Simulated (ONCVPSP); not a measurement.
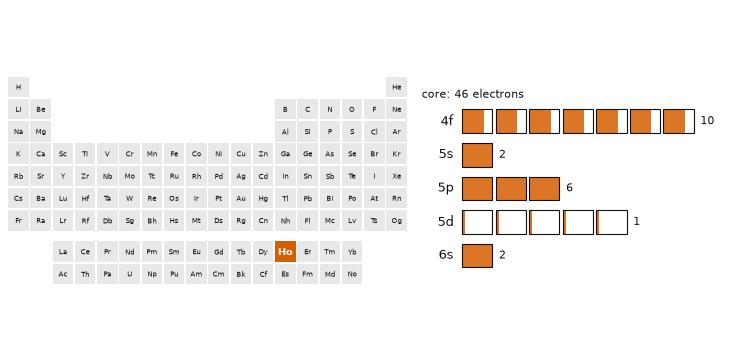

Left, the place of holmium in the periodic table; right, the valence shells of the reference configuration: a box for each of the 2l + 1 orbitals, shaded by the share of the shell that is filled, with the electron count at the right.

## Ho: pseudopotential generation

Holmium (Ho, Z = 67), core [Kr] 4d10, reference valence 4f10 5s2 5p6 5d1 6s2, valence charge 21. Level asked for: ONCV potential, PBE, scalar-relativistic, made with ONCVPSP 4.0.1.

**Input**
```
# ATOM AND REFERENCE CONFIGURATION
# atsym  z   nc   nv     iexc    psfile
  Ho 67.00    9    5        4      upf
#
#   n    l    f
    1    0    2.00
    2    0    2.00
    2    1    6.00
    3    0    2.00
    3    1    6.00
    3    2   10.00
    4    0    2.00
    4    1    6.00
    4    2   10.00
    4    3   10.00
    5    0    2.00
    5    1    6.00
    5    2    1.00
    6    0    2.00
#
# PSEUDOPOTENTIAL AND OPTIMIZATION
# lmax
    3
#
#   l,   rc,      ep,       ncon, nbas, qcut
    0    1.90    0.00    3    7    5.30
    1    1.80    0.00    5   10    9.10
    2    2.95    0.00    5   10    4.20
    3    1.25    0.00    4    9   19.70
#
# LOCAL POTENTIAL
# lloc, lpopt,  rc(5),   dvloc0
    4    5    1.15    0.00
#
# VANDERBILT-KLEINMAN-BYLANDER PROJECTORs
# l, nproj, debl
    0    2    3.70
    1    1    2.90
    2    1    2.50
    3    2    0.40
#
# MODEL CORE CHARGE
# icmod, fcfact, rcfact
    3    2.50    1.10
#
# LOG DERIVATIVE ANALYSIS
# epsh1, epsh2, depsh
   -3.00    5.00    0.02
#
# OUTPUT GRID
# rlmax, drl
    6.00    0.01
#
# TEST CONFIGURATIONS
# ncnf
    4
# nvcnf
#   n    l    f
    5
    4    3   11.00
    5    0    2.00
    5    1    6.00
    5    2    0.00
    6    0    2.00
#
    5
    4    3   11.00
    5    0    2.00
    5    1    6.00
    5    2    0.00
    6    0    1.00
#
    5
    4    3   11.00
    5    0    2.00
    5    1    6.00
    5    2    0.00
    6    0    0.00
#
    6
    4    3   11.00
    5    0    2.00
    5    1    6.00
    5    2    0.00
    6    0    0.00
    6    1    2.00
#
```

Hardware: 1 CPU thread, shared host.

Run as:
```bash
oncvpsp.x < Ho.dat > Ho.out
```

**Log (extracts)**
```
ONCVPSP  (Optimized Norm-Conservinng Vanderbilt PSeudopotential)
scalar-relativistic version 4.0.1

#   n    l    f        energy (Ha)
    1    0    2.00    -2.0398653E+03
    2    0    2.00    -3.4141636E+02
    2    1    6.00    -3.0246438E+02
    3    0    2.00    -7.6483556E+01
    3    1    6.00    -6.4582985E+01
    3    2   10.00    -4.9492641E+01
    4    0    2.00    -1.5327058E+01
    4    1    6.00    -1.1406690E+01
    4    2   10.00    -6.1123921E+00
    4    3   10.00    -3.4388422E-01
    5    0    2.00    -1.9995104E+00
    5    1    6.00    -1.0706613E+00
    5    2    1.00    -8.0819091E-02
    6    0    2.00    -1.5941147E-01

Reference configufation results
  iterations    35
  all-electron total energy (Ha)   -1.26161785D+04

Begin loop to  construct optimized pseudo wave functions
and semi-local pseudopoentials for all angular momenta

Calculating optimized projector #   1

 for l=   0

    Fraction of norm inside rc  0.924334
    Optimizing pswf for qcut=   5.31 a_B^-1,  ecut=  14.08 Ha
    Residual kinetic energy error=  5.14D-05 Ha

    Energy error per electron        Cutoff
         Ha          eV             Ha
         0.01000     0.27211        7.64
         0.00100     0.02721       10.84
         0.00010     0.00272       13.67
         0.00001     0.00027       41.27

Calculating optimized projector #   2

 for l=   0

    Fraction of norm inside rc  0.046370
    Optimizing pswf for qcut=   5.31 a_B^-1,  ecut=  14.08 Ha
    Residual kinetic energy error=  3.30D-05 Ha

    Energy error per electron        Cutoff
         Ha          eV             Ha
         0.01000     0.27211        3.10
         0.00100     0.02721        9.97
         0.00010     0.00272       12.92
         0.00001     0.00027       21.00

Calculating optimized projector #   1

 for l=   1

    Fraction of norm inside rc  0.761067
    Optimizing pswf for qcut=   9.11 a_B^-1,  ecut=  41.49 Ha
    Residual kinetic energy error=  1.32D-07 Ha

    Energy error per electron        Cutoff
         Ha          eV             Ha
         0.01000     0.27211       19.21
         0.00100     0.02721       25.85
         0.00010     0.00272       31.00
         0.00001     0.00027       35.10

Calculating optimized projector #   1

 for l=   2

    Fraction of norm inside rc  0.620190
    Optimizing pswf for qcut=   4.20 a_B^-1,  ecut=   8.82 Ha
    Residual kinetic energy error=  9.84D-05 Ha

    Energy error per electron        Cutoff
         Ha          eV             Ha
         0.01000     0.27211        5.54
         0.00100     0.02721        7.25
         0.00010     0.00272        9.46
         0.00001     0.00027       35.59

   Wellstate for l =  3  n =  5
     eigenvalue =   0.0561
     asymptotic potential =   0.5561
     half-point radius = 41.9104

Calculating optimized projector #   1

 for l=   3

    Fraction of norm inside rc  0.868069
    Optimizing pswf for qcut=  19.71 a_B^-1,  ecut= 194.32 Ha
    Residual kinetic energy error=  9.49D-07 Ha
 ERROR pspot:  first pseudo wave function has node,          program will stop
 ERROR pspot: try changing psp parameters for this l
```

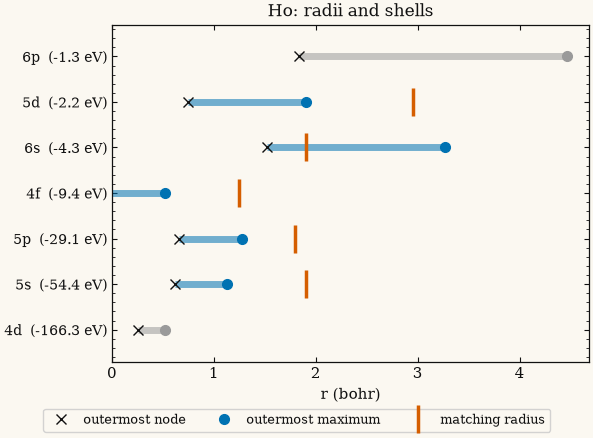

Outer shells of the all-electron reference atom: each bar runs from the outermost node (or the nucleus) to the outermost maximum of u(r); the tick is the radius chosen for the pseudo-wave. Shells without a tick have no pseudo-wave of their own. Levels, nodes and maxima are from ld1.x, scalar-relativistic.

- Radii against the shells: 5s: 1.90 bohr, outside the maximum; 5p: 1.80 bohr, outside the maximum; 4f: 1.25 bohr, outside the maximum; 6s: 1.90 bohr, between node and maximum; 5d: 2.95 bohr, outside the maximum.

**Outcome**

| quantity | value |
| --- | --- |
| outcome | ended with an error |
| wall time | 2 s |

**Diagnosis**

The generator stopped with the message “ERROR pspot: first pseudo wave function has node, program will stop”. In words: the optimised pseudo-wave of the first projector has a node, so the radial equation cannot be inverted for a potential. It was at work on the f channel when it stopped.
